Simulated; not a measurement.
# Sc3F: one candidate structure, part 2 of 3

Aim: relax Sc3F from this start, Cu3Pd type (P4/mmm, No. 123), and see where it ends.

DFT PBE, scalar-relativistic, plane waves, PAW.

## 3. Rough relaxation on the coarse mesh

Contents of input.yaml:

```yaml
crystal:
  lattice:
    - [4.0452871036, 0.0, 0.0]
    - [0.0, 4.0452871036, 0.0]
    - [0.0, 0.0, 4.0037071983]
  atoms:
    - { symbol: Sc, position: [0.0, 0.5, 0.5] }
    - { symbol: Sc, position: [0.5, 0.0, 0.5] }
    - { symbol: Sc, position: [0.5, 0.5, 0.0] }
    - { symbol: F, position: [0.0, 0.0, 0.0] }
basis:
  ecutwfc: 420
kpoints:
  mp_grid: { grid: [4, 4, 4] }
hamiltonian:
  xc: pbe
scf:
  occupations: { method: gaussian, width: 0.1 }
  lower_state_search: "off"
output:
  forces: true
  stress: true
  eigenvalues: true
relax:
  adjacent_minimum: "off"
  f_tol: 0.04
  max_steps: 70
  cell: { stress_tol: 0.4 }
```

Launch:

```sh
$ dft run input.yaml --threads 1 --pin off --max-ram 2560MiB --backend cpu --events-out ev --progress --plain --runs-dir out
```

Output:

```text
Warning: RAYON_NUM_THREADS=1 ignored (pool sized by the plan → 1); use --threads N
Engine: dft, x86_64-unknown-linux-gnu
Pseudopotentials: kind: paw
Pseudopotential: Sc, paw, valence charge 11, recommended cutoff 420 eV (normal), Sc.paw
Pseudopotential: F, paw, valence charge 7, recommended cutoff 420 eV (normal), F.paw
Functional definition: PBE
  parameter kappa = 0.804
  parameter beta = 0.06672455060314922
  exchange = pbe_x(kappa = kappa, mu = beta*pi^2/3)
  correlation = pbe_c(beta = beta)
Crystal: 4 atoms, lattice volume = 65.518 Å³
Basis set: ecut = 420 eV, 1301 PW (Γ), exchange–correlation on 60×60×54 points (8 copies of the dense FFT grid, shifted against one another)
Bands: 24, of which v1, the nominal top of the filled ones, is band 20 counted from 1 (19 counted from 0)
Symmetry: 16 space group operations
Space group: P4/mmm (ITA 123), of the structure as read, at distance tolerance 4.0e-5 Å
k-points: 18 of 64
Non-local potential: Sc, projectors of the file, l = 0: 3, l = 1: 2, l = 2: 3, l = 3: 1
Non-local potential: F, projectors of the file, l = 0: 2, l = 1: 2, l = 2: 1
PAW form: soft (Blöchl's): semilocal exchange-correlation on the pseudo side does not see the compensation charge
PAW one-centre angular grid: Sc, 590 points (default); XC on 64 Gauss nodes
PAW one-centre angular grid: F, 110 points (default); XC on 64 Gauss nodes
Initial density: superposition of atomic densities (neutral atoms: chi_scale 0, normalization atom), corrected by the library's trained network
Initial wavefunctions: pseudopotential atomic-orbital guess
Functional: x = pbe(κ = 0.804, μ = 0.2195149727645171), c = pbe(β = 0.06672455060314922)
SCF iter   1: F=—  HF=-7212.520913 eV  |F-HF|=—  |Δ(HF+E_count)|=         —  Δρ=9.38e-3  dr2=1.06e-1  ethr=1.77e-3  ⟨swp⟩=4.2  Hψ=1746  notcnv=0
preconditioner: auto → Kerker (q_TF=auto, 2.513 Å⁻¹)  [metal: Δε(μ)=0.071 eV  Ē_g=4.383 eV  σ=0.100 eV  W_gap=0.34  n_scr=18 (ndim 8)  ℏωp=17.2 eV  f_vac=0.000  D(μ)=5.80/eV (n_scr^D=80)]
SCF iter   2: F=—  HF=-7212.510659 eV  |F-HF|=—  |Δ(HF+E_count)|=   1.03e-2  Δρ=5.91e-3  dr2=3.72e-2  ethr=2.65e-4  ⟨swp⟩=1.3  Hψ=583  notcnv=0
SCF iter   3: F=—  HF=-7212.507469 eV  |F-HF|=—  |Δ(HF+E_count)|=   3.19e-3  Δρ=5.11e-3  dr2=1.90e-2  ethr=9.29e-5  ⟨swp⟩=2.0  Hψ=573  notcnv=0
SCF iter   4: F=—  HF=-7212.503813 eV  |F-HF|=—  |Δ(HF+E_count)|=   3.66e-3  Δρ=1.01e-3  dr2=4.34e-4  ethr=4.74e-5  ⟨swp⟩=2.0  Hψ=543  notcnv=0
SCF iter   5: F=—  HF=-7212.503851 eV  |F-HF|=—  |Δ(HF+E_count)|=   3.74e-5  Δρ=2.11e-4  dr2=2.34e-5  ethr=1.09e-6  ⟨swp⟩=2.0  Hψ=574  notcnv=0
SCF iter   6: F=—  HF=-7212.503905 eV  |F-HF|=—  |Δ(HF+E_count)|=   5.44e-5  Δρ=5.63e-5  dr2=2.59e-6  ethr=5.84e-8  ⟨swp⟩=2.3  Hψ=651  notcnv=0
SCF iter   7: F=—  HF=-7212.503905 eV  |F-HF|=—  |Δ(HF+E_count)|=   3.84e-7  Δρ=4.53e-5  dr2=2.25e-6  ethr=6.47e-9  ⟨swp⟩=2.1  Hψ=675  notcnv=0
SCF iter   8: F=-7212.503905 eV  HF=-7212.503905 eV  |F-HF|=8.25e-10  |Δ(HF+E_count)|=   3.05e-7  Δρ=7.37e-6  dr2=3.36e-8  ethr=2.50e-10  ⟨swp⟩=3.1  Hψ=1432  notcnv=0
SCF 1 converged in 8 iterations: F = -7212.503905 eV  dr2 = 3.36e-8
relax step   1: F+E_penalty+E_count = -7212.50390516 eV  Δ(F+E_penalty+E_count) = +0.000e0 eV  max|allowed force component| = 2.021e-28 eV/Å  Δτ_max = 0.0000 Å  P = +19.108 GPa  Ω = 65.518 Å³  (8 SCF iters, dr2 threshold 1.00e-7 eV, accepted)
Crystal: 4 atoms, lattice volume = 75.509 Å³
Basis set: ecut = 420 eV, 1455 PW (Γ), exchange–correlation on 60×60×54 points (8 copies of the dense FFT grid, shifted against one another)
Initial density: handed on by an earlier stage of this run
Initial wavefunctions: those handed on with the density
SCF iter   1: F=—  HF=-7213.935340 eV  |F-HF|=—  |Δ(HF+E_count)|=         —  Δρ=4.69e-2  dr2=2.83e0  ethr=3.10e-3  ⟨swp⟩=5.9  Hψ=1812  notcnv=0
preconditioner: auto → Kerker (q_TF=auto, 2.454 Å⁻¹)  [metal: Δε(μ)=0.013 eV  Ē_g=4.532 eV  σ=0.100 eV  W_gap=0.07  n_scr=18 (ndim 8)  ℏωp=16.0 eV  f_vac=0.000  D(μ)=9.78/eV (n_scr^D=146)]
SCF iter   2: F=—  HF=-7213.410619 eV  |F-HF|=—  |Δ(HF+E_count)|=   5.25e-1  Δρ=2.19e-2  dr2=3.56e-1  ethr=3.10e-3  ⟨swp⟩=2.0  Hψ=792  notcnv=0
SCF iter   3: F=—  HF=-7213.333915 eV  |F-HF|=—  |Δ(HF+E_count)|=   7.67e-2  Δρ=8.97e-3  dr2=1.98e-1  ethr=8.89e-4  ⟨swp⟩=2.0  Hψ=736  notcnv=0
SCF iter   4: F=—  HF=-7213.271964 eV  |F-HF|=—  |Δ(HF+E_count)|=   6.20e-2  Δρ=3.84e-3  dr2=7.36e-3  ethr=4.95e-4  ⟨swp⟩=2.0  Hψ=607  notcnv=0
SCF iter   5: F=—  HF=-7213.272073 eV  |F-HF|=—  |Δ(HF+E_count)|=   1.09e-4  Δρ=1.17e-3  dr2=9.40e-4  ethr=1.84e-5  ⟨swp⟩=2.0  Hψ=657  notcnv=0
SCF iter   6: F=—  HF=-7213.272226 eV  |F-HF|=—  |Δ(HF+E_count)|=   1.52e-4  Δρ=5.36e-4  dr2=3.64e-4  ethr=2.35e-6  ⟨swp⟩=2.0  Hψ=563  notcnv=0
SCF iter   7: F=—  HF=-7213.272156 eV  |F-HF|=—  |Δ(HF+E_count)|=   6.98e-5  Δρ=1.55e-4  dr2=1.89e-5  ethr=9.09e-7  ⟨swp⟩=1.9  Hψ=497  notcnv=0
SCF iter   8: F=—  HF=-7213.272158 eV  |F-HF|=—  |Δ(HF+E_count)|=   1.83e-6  Δρ=3.12e-5  dr2=9.87e-7  ethr=4.73e-8  ⟨swp⟩=2.0  Hψ=504  notcnv=0
SCF iter   9: F=-7213.272158 eV  HF=-7213.272158 eV  |F-HF|=1.28e-8  |Δ(HF+E_count)|=   2.56e-8  Δρ=7.61e-6  dr2=5.21e-8  ethr=1.00e-9  ⟨swp⟩=4.8  Hψ=1571  notcnv=0
SCF 2 converged in 9 iterations: F = -7213.272158 eV  dr2 = 5.21e-8
relax step   2: F+E_penalty+E_count = -7213.27215797 eV  Δ(F+E_penalty+E_count) = -7.683e-1 eV  max|allowed force component| = 2.283e-29 eV/Å  Δτ_max = 0.0000 Å  P = +6.893 GPa  Ω = 75.509 Å³  energy of the carried Pulay correction = -1.331e-2 eV  (9 SCF iters, dr2 threshold 4.00e-7 eV, accepted)
Crystal: 4 atoms, lattice volume = 82.601 Å³
Basis set: ecut = 420 eV, 1623 PW (Γ), exchange–correlation on 60×60×54 points (8 copies of the dense FFT grid, shifted against one another)
iter 1 solved again at ethr=2.93e-3 eV; its pass at ethr=3.10e-3 eV (dr2=1.17e0 eV) is discarded
SCF iter   1: F=—  HF=-7213.684775 eV  |F-HF|=—  |Δ(HF+E_count)|=         —  Δρ=2.91e-2  dr2=1.17e0  ethr=2.93e-3  ⟨swp⟩=1.1  Hψ=2382  notcnv=0
preconditioner: auto → Kerker (q_TF=auto, 2.418 Å⁻¹)  [metal: Δε(μ)=0.018 eV  Ē_g=3.978 eV  σ=0.100 eV  W_gap=0.10  n_scr=18 (ndim 8)  ℏωp=15.3 eV  f_vac=0.000  D(μ)=10.55/eV (n_scr^D=162)]
SCF iter   2: F=—  HF=-7213.484720 eV  |F-HF|=—  |Δ(HF+E_count)|=   2.00e-1  Δρ=1.53e-2  dr2=1.39e-1  ethr=2.92e-3  ⟨swp⟩=2.4  Hψ=657  notcnv=0
SCF iter   3: F=—  HF=-7213.455916 eV  |F-HF|=—  |Δ(HF+E_count)|=   2.88e-2  Δρ=5.37e-3  dr2=7.98e-2  ethr=3.47e-4  ⟨swp⟩=2.0  Hψ=721  notcnv=0
SCF iter   4: F=—  HF=-7213.432164 eV  |F-HF|=—  |Δ(HF+E_count)|=   2.38e-2  Δρ=2.21e-3  dr2=3.99e-3  ethr=2.00e-4  ⟨swp⟩=2.0  Hψ=525  notcnv=0
SCF iter   5: F=—  HF=-7213.431587 eV  |F-HF|=—  |Δ(HF+E_count)|=   5.77e-4  Δρ=7.99e-4  dr2=7.17e-4  ethr=9.97e-6  ⟨swp⟩=2.0  Hψ=700  notcnv=0
SCF iter   6: F=—  HF=-7213.431634 eV  |F-HF|=—  |Δ(HF+E_count)|=   4.65e-5  Δρ=4.65e-4  dr2=2.71e-4  ethr=1.79e-6  ⟨swp⟩=2.0  Hψ=510  notcnv=0
SCF iter   7: F=—  HF=-7213.431683 eV  |F-HF|=—  |Δ(HF+E_count)|=   4.92e-5  Δρ=9.30e-5  dr2=8.11e-6  ethr=6.78e-7  ⟨swp⟩=1.9  Hψ=492  notcnv=0
SCF iter   8: F=—  HF=-7213.431685 eV  |F-HF|=—  |Δ(HF+E_count)|=   2.21e-6  Δρ=1.85e-5  dr2=4.18e-7  ethr=2.03e-8  ⟨swp⟩=2.0  Hψ=559  notcnv=0
SCF iter   9: F=-7213.431685 eV  HF=-7213.431685 eV  |F-HF|=5.75e-9  |Δ(HF+E_count)|=   4.20e-8  Δρ=4.94e-6  dr2=2.77e-8  ethr=1.00e-9  ⟨swp⟩=4.5  Hψ=1442  notcnv=0
SCF 3 converged in 9 iterations: F = -7213.431685 eV  dr2 = 2.77e-8
relax step   3: F+E_penalty+E_count = -7213.43168497 eV  Δ(F+E_penalty+E_count) = -1.595e-1 eV  max|allowed force component| = 8.666e-30 eV/Å  Δτ_max = 0.0000 Å  P = +0.941 GPa  Ω = 82.601 Å³  energy of the carried Pulay correction = -2.167e-2 eV  (9 SCF iters, dr2 threshold 4.00e-7 eV, accepted)
[... from here on, the SCF cycles and remarks between the steps are left out ...]
relax step   4: F+E_penalty+E_count = -7213.43517983 eV  Δ(F+E_penalty+E_count) = -3.495e-3 eV  max|allowed force component| = 1.607e-29 eV/Å  Δτ_max = 0.0000 Å  P = +0.030 GPa  Ω = 83.869 Å³  energy of the carried Pulay correction = -2.308e-2 eV  (7 SCF iters, dr2 threshold 4.00e-7 eV, accepted)
relax step   5: F+E_penalty+E_count = -7213.43734665 eV  Δ(F+E_penalty+E_count) = -2.167e-3 eV  max|allowed force component| = 5.584e-30 eV/Å  Δτ_max = 0.0000 Å  P = -0.231 GPa  Ω = 84.242 Å³  energy of the carried Pulay correction = -2.349e-2 eV  (8 SCF iters, accepted)
relax step   6: F+E_penalty+E_count = -7213.44305248 eV  Δ(F+E_penalty+E_count) = -5.706e-3 eV  max|allowed force component| = 2.662e-30 eV/Å  Δτ_max = 0.0000 Å  P = -0.354 GPa  Ω = 84.405 Å³  energy of the carried Pulay correction = -2.367e-2 eV  (6 SCF iters, dr2 threshold 4.00e-7 eV, accepted)
relax step   7: F+E_penalty+E_count = -7213.47562327 eV  Δ(F+E_penalty+E_count) = -3.257e-2 eV  max|allowed force component| = 1.176e-29 eV/Å  Δτ_max = 0.0000 Å  P = -0.313 GPa  Ω = 84.187 Å³  energy of the carried Pulay correction = -2.342e-2 eV  (7 SCF iters, dr2 threshold 4.00e-7 eV, accepted)
relax step   8: F+E_penalty+E_count = -7213.58664061 eV  Δ(F+E_penalty+E_count) = -1.110e-1 eV  max|allowed force component| = 7.198e-30 eV/Å  Δτ_max = 0.0000 Å  P = -0.115 GPa  Ω = 83.121 Å³  energy of the carried Pulay correction = -2.222e-2 eV  (7 SCF iters, dr2 threshold 4.00e-7 eV, accepted)
relax step   9: F+E_penalty+E_count = -7213.73683345 eV  Δ(F+E_penalty+E_count) = -1.502e-1 eV  max|allowed force component| = 3.870e-30 eV/Å  Δτ_max = 0.0000 Å  P = +0.077 GPa  Ω = 81.779 Å³  energy of the carried Pulay correction = -2.070e-2 eV  (7 SCF iters, dr2 threshold 4.00e-7 eV, accepted)
relax step  10: F+E_penalty+E_count = -7213.89534720 eV  Δ(F+E_penalty+E_count) = -1.585e-1 eV  max|allowed force component| = 8.647e-30 eV/Å  Δτ_max = 0.0000 Å  P = +0.293 GPa  Ω = 80.265 Å³  energy of the carried Pulay correction = -1.894e-2 eV  (8 SCF iters, dr2 threshold 4.00e-7 eV, accepted)
relax step  11: F+E_penalty+E_count = -7214.01094602 eV  Δ(F+E_penalty+E_count) = -1.156e-1 eV  max|allowed force component| = 6.508e-30 eV/Å  Δτ_max = 0.0000 Å  P = +0.216 GPa  Ω = 78.703 Å³  energy of the carried Pulay correction = -1.710e-2 eV  (8 SCF iters, dr2 threshold 4.00e-7 eV, accepted)
relax step  12: F+E_penalty+E_count = -7214.01447491 eV  Δ(F+E_penalty+E_count) = -3.529e-3 eV  max|allowed force component| = 1.114e-29 eV/Å  Δτ_max = 0.0000 Å  P = +0.144 GPa  Ω = 77.652 Å³  energy of the carried Pulay correction = -1.584e-2 eV  (7 SCF iters, dr2 threshold 4.00e-7 eV, accepted)
relax step  13: F+E_penalty+E_count = -7214.02250622 eV  Δ(F+E_penalty+E_count) = -8.031e-3 eV  max|allowed force component| = 2.367e-30 eV/Å  Δτ_max = 0.0000 Å  P = -0.232 GPa  Ω = 78.523 Å³  energy of the carried Pulay correction = -1.688e-2 eV  (7 SCF iters, dr2 threshold 4.00e-7 eV, accepted)
relax step  14: F+E_penalty+E_count = -7214.36349024 eV  Δ(F+E_penalty+E_count) = -3.410e-1 eV  max|allowed force component| = 7.149e-30 eV/Å  Δτ_max = 0.0000 Å  P = +4.477 GPa  Ω = 78.523 Å³  stress off target by 6.49e0 GPa  SCF on the basis re-selected at this cell (its energy is not comparable with the rows above)  (8 SCF iters)
relax step  15: F+E_penalty+E_count = -7214.49311379 eV  Δ(F+E_penalty+E_count) = -1.296e-1 eV  max|allowed force component| = 5.936e-29 eV/Å  Δτ_max = 0.0000 Å  P = +1.713 GPa  Ω = 82.637 Å³  energy of the carried Pulay correction = -6.013e-3 eV  (8 SCF iters, dr2 threshold 4.00e-7 eV, accepted)
relax step  16: F+E_penalty+E_count = -7214.51821136 eV  Δ(F+E_penalty+E_count) = -2.510e-2 eV  max|allowed force component| = 3.639e-29 eV/Å  Δτ_max = 0.0000 Å  P = +0.289 GPa  Ω = 85.236 Å³  energy of the carried Pulay correction = -1.122e-2 eV  (8 SCF iters, dr2 threshold 4.00e-7 eV, accepted)
relax step  17: F+E_penalty+E_count = -7214.53427324 eV  Δ(F+E_penalty+E_count) = -1.606e-2 eV  max|allowed force component| = 1.432e-29 eV/Å  Δτ_max = 0.0000 Å  P = +0.396 GPa  Ω = 85.236 Å³  stress off target by 4.51e-1 GPa  SCF on the basis re-selected at this cell (its energy is not comparable with the rows above)  (6 SCF iters)
relax step  18: F+E_penalty+E_count = -7214.53447838 eV  Δ(F+E_penalty+E_count) = -2.051e-4 eV  max|allowed force component| = 7.217e-30 eV/Å  Δτ_max = 0.0000 Å  P = +0.012 GPa  Ω = 85.979 Å³  energy of the carried Pulay correction = -8.151e-4 eV  (7 SCF iters, dr2 threshold 4.00e-7 eV, accepted)
iter 1 solved again at ethr=4.16e-8 eV; its pass at ethr=3.10e-3 eV (dr2=1.66e-5 eV) is discarded
SCF iter   1: F=—  HF=-7214.535529 eV  |F-HF|=—  |Δ(HF+E_count)|=         —  Δρ=5.70e-5  dr2=4.66e-7  ethr=4.16e-8  ⟨swp⟩=3.2  Hψ=2806  notcnv=0
preconditioner: auto → Kerker (q_TF=auto, 2.402 Å⁻¹)  [metal: Δε(μ)=0.042 eV  Ē_g=3.355 eV  σ=0.100 eV  W_gap=0.23  n_scr=18 (ndim 8)  ℏωp=15.0 eV  f_vac=0.000  D(μ)=7.08/eV (n_scr^D=78)]
SCF iter   2: F=—  HF=-7214.535372 eV  |F-HF|=—  |Δ(HF+E_count)|=   1.57e-4  Δρ=2.52e-5  dr2=1.15e-7  ethr=1.17e-9  ⟨swp⟩=2.0  Hψ=539  notcnv=0
SCF iter   3: F=—  HF=-7214.535372 eV  |F-HF|=—  |Δ(HF+E_count)|=   6.78e-7  Δρ=8.95e-6  dr2=2.43e-8  ethr=2.88e-10  ⟨swp⟩=2.0  Hψ=485  notcnv=0
SCF iter   4: F=—  HF=-7214.535373 eV  |F-HF|=—  |Δ(HF+E_count)|=   8.11e-8  Δρ=1.47e-6  dr2=3.04e-9  ethr=6.09e-11  ⟨swp⟩=2.0  Hψ=521  notcnv=0
iter 5 did not close the SCF: its close was put off for the readings that it lacked (scf_convergence_deferred on its scf_iter line)
SCF iter   5: F=-7214.535373 eV  HF=-7214.535373 eV  |F-HF|=6.82e-11  |Δ(HF+E_count)|=   2.24e-9  Δρ=3.86e-7  dr2=2.92e-10  ethr=7.61e-12  ⟨swp⟩=2.0  Hψ=530  notcnv=0
SCF iter   6: F=-7214.535373 eV  HF=-7214.535373 eV  |F-HF|=3.09e-11  |Δ(HF+E_count)|=  2.82e-11  Δρ=1.47e-7  dr2=5.64e-11  ethr=1.00e-12  ⟨swp⟩=1.7  Hψ=1222  notcnv=0
SCF 19 converged in 6 iterations: F = -7214.535373 eV  dr2 = 5.64e-11
relax step  19: F+E_penalty+E_count = -7214.53537258 eV  Δ(F+E_penalty+E_count) = -8.942e-4 eV  max|allowed force component| = 1.655e-29 eV/Å  Δτ_max = 0.0000 Å  P = +0.015 GPa  Ω = 85.979 Å³  stress off target by 2.05e-2 GPa  SCF on the basis re-selected at this cell (its energy is not comparable with the rows above)  (6 SCF iters)
basis re-selected at this cell: Δ(F+E_penalty+E_count) = -8.942e-4 eV, ΔP = +0.003 GPa vs the last step (what re-selecting the basis moved, of the pressure what is left beyond the Pulay correction that the steps carried, after the strain that the cell walked since its last selection, with what the two solves' SCF thresholds leave and, on support functions, any second-order correction that the steps lacked; it is no measure of the basis error at this ecutwfc). This SCF's stress stands 2.05e-2 GPa from its target on what of the cell is left free (relax.cell.stress_tol is 4.00e-1 GPa) and its largest allowed force component is 1.66e-29 eV/Å (relax.f_tol is 4.00e-2 eV/Å): within both
SCF converged after 6 iterations
Free energy (F): -7214.535373 eV
Harris-Foulkes:  -7214.535373 eV  (|F-HF|=3.09e-11)
Internal energy: -7214.499994 eV  (E = F + TS)
E sigma→0 (E₀):  -7214.517684 eV
Entropy (-TS):   -0.035378 eV (-8.845 meV/atom)
Fermi energy:    8.560731 eV
--- Per-component energies (eV) ---
  E_band       = -547.299947
  E_kinetic    = 986.741042
  E_local      = -3122.229934  (includes V_loc(G=0)·N_el)
  E_nonlocal   = 326.348532
  E_hartree    = 1082.368344
  E_xc         = -391.465869
  E_vxc        = -487.916548  (∫ρ·V_xc dr)
  E_paw        = -3067.232918  (= ΣΔE_a)
  E_vpaw       = -414.981831  (= ΣTr[D̂ρ^β])
  E_aug_tail   = 0.002046  (compensation charges beyond the density's cutoff)
  E_ewald      = -3029.031237
  E_smearing   = -0.035378  (= −TS)
  E_closure    = -0.000000  (closes the sum)
  Σ components = -7214.535373   (vs F -7214.535373, Δ=0.00e0)
--- Forces (eV/Å), atoms counted from 1 ---
  atom   1  Sc    -0.00000000     0.00000000     0.00000000
  atom   2  Sc    -0.00000000    -0.00000000     0.00000000
  atom   3  Sc     0.00000000    -0.00000000     0.00000000
  atom   4  F      0.00000000     0.00000000     0.00000000
  max |Σ_I F_I| component: 9.52e-30 eV/Å
--- Stress (GPa, compression-positive) ---
        0.020482      -0.000000      -0.000000
       -0.000000       0.020482       0.000000
       -0.000000       0.000000       0.004009
  P = ⅓ Tr σ = 0.0150 GPa (0.150 kbar)
--- Band table (eV; the first three rows and the last of 18) ---
  k-point 0: bands = ["-41.3506", "-41.3368", "-40.3981", "-20.0571", "-20.0571", "-19.9421", "-19.9421", "-19.9021", "-19.8798", "-19.0290", "-19.0290", "-18.8938", "-14.4870", "3.6476", "3.6476", "4.0951", "4.3895", "7.0492", "7.2726", "7.6409", "9.0516", "9.7075", "9.7075", "10.1122"]
  k-point 1: bands = ["-41.3375", "-41.3259", "-40.3889", "-20.0360", "-20.0360", "-20.0121", "-19.9922", "-19.8991", "-19.8991", "-19.0611", "-19.0611", "-19.0233", "-14.4442", "3.6538", "3.6799", "3.6799", "5.2993", "7.9725", "8.1196", "8.1806", "9.1691", "9.1691", "9.4984", "9.4984"]
  k-point 2: bands = ["-41.3243", "-41.3150", "-40.3798", "-20.1199", "-20.1026", "-20.0182", "-20.0182", "-19.8475", "-19.8475", "-19.1501", "-19.0983", "-19.0983", "-14.4011", "3.1747", "3.7103", "3.7103", "7.2383", "7.8807", "8.7125", "8.7125", "8.9232", "8.9232", "9.1105", "9.5194"]
  k-point 17: bands = ["-41.3196", "-41.3196", "-40.3796", "-20.1458", "-20.1458", "-20.0479", "-19.9834", "-19.9789", "-19.8136", "-19.0568", "-19.0568", "-19.0473", "-14.4088", "3.4047", "3.8152", "3.8152", "6.9849", "7.1382", "7.1382", "8.1077", "8.2561", "9.6908", "10.0324", "10.0324"]
--- Relaxed structure (16 steps of the walk, 16 accepted, 3 SCFs on fresh bases) ---
  F+E_penalty+E_count = -7214.53537258 eV   max|allowed force component| = 1.655e-29 eV/Å   (the final SCF, on the basis selected at the relaxed cell)
  cell:  # Å, volume = 85.9795 Å³
    - [5.153758010248229, 1.1535051953869026e-32, -1.521296804476956e-32]
    - [1.1535051953869026e-32, 5.153758010248229, 3.865148298678626e-34]
    - [-1.6443303177396443e-32, 3.8254199688682425e-34, 3.2370310781323575]
  atoms:
    - { symbol: Sc, position: [2.1328542180912736e-33, 0.5, 0.5] }
    - { symbol: Sc, position: [0.5, -3.877257836424931e-35, 0.5] }
    - { symbol: Sc, position: [0.5, 0.5, -4.833964834025996e-36] }
    - { symbol: F, position: [-1.2669325171300135e-33, -1.91349343122672e-36, 1.3074440816321819e-36] }
```

It took 23 s on 1 thread of Intel Xeon 6975P-C (Granite Rapids), shared host; peak memory 0.4 GiB.

The steps of the relaxation:

| step | energy from step 1 (eV/cell) | largest force component (eV/Å) | pressure (GPa) | volume (Å³) |
| --- | --- | --- | --- | --- |
| 1 | 0.0000 | 0.0000 | 19.11 | 65.52 |
| 2 | -0.7683 | 0.0000 | 6.89 | 75.51 |
| 3 | -0.9278 | 0.0000 | 0.94 | 82.60 |
| 4 | -0.9313 | 0.0000 | 0.03 | 83.87 |
| 5 | -0.9334 | 0.0000 | -0.23 | 84.24 |
| 6 | -0.9391 | 0.0000 | -0.35 | 84.40 |
| 7 | -0.9717 | 0.0000 | -0.31 | 84.19 |
| 8 | -1.0827 | 0.0000 | -0.11 | 83.12 |
| 9 | -1.2329 | 0.0000 | 0.08 | 81.78 |
| 10 | -1.3914 | 0.0000 | 0.29 | 80.26 |
| 11 | -1.5070 | 0.0000 | 0.22 | 78.70 |
| 12 | -1.5106 | 0.0000 | 0.14 | 77.65 |
| 13 | -1.5186 | 0.0000 | -0.23 | 78.52 |
| 14 | -1.8596 | 0.0000 | 4.48 | 78.52 |
| 15 | -1.9892 | 0.0000 | 1.71 | 82.64 |
| 16 | -2.0143 | 0.0000 | 0.29 | 85.24 |
| 17 | -2.0304 | 0.0000 | 0.40 | 85.24 |
| 18 | -2.0306 | 0.0000 | 0.01 | 85.98 |
| 19 | -2.0315 | 0.0000 | 0.01 | 85.98 |

Step 1 is the start. Steps 14, 17, 19 each repeat the geometry before them on a plane-wave basis chosen anew, so the energy can jump there without any move.

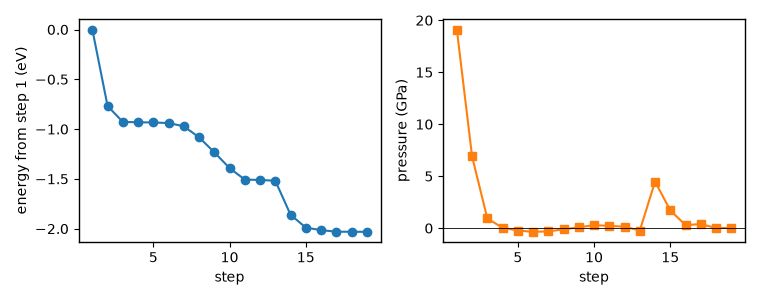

Energy and pressure along the relaxation.

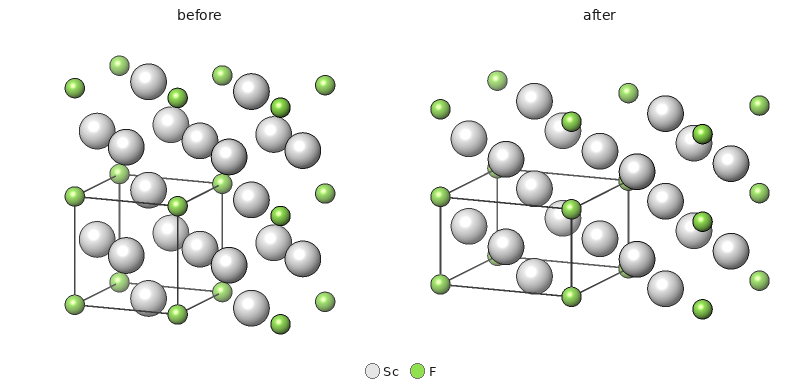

The structure before (left) and after (right) the relaxation, drawn at the same scale.

|  | before | after | change |
| --- | --- | --- | --- |
| a (Å) | 4.045 | 5.154 | +27.4 % |
| b (Å) | 4.045 | 5.154 | +27.4 % |
| c (Å) | 4.004 | 3.237 | -19.1 % |
| volume (Å³/atom) | 16.38 | 21.49 | +31.2 % |
| shortest distance (Å) | 2.846 | 3.043 | +6.9 % |
| space group (0.01 Å) | P4/mmm | P4/mmm | same |

The run keeps the 16 symmetry operations of the start, so it could not have lowered the symmetry.

(Part 2 of 3 ends here.)
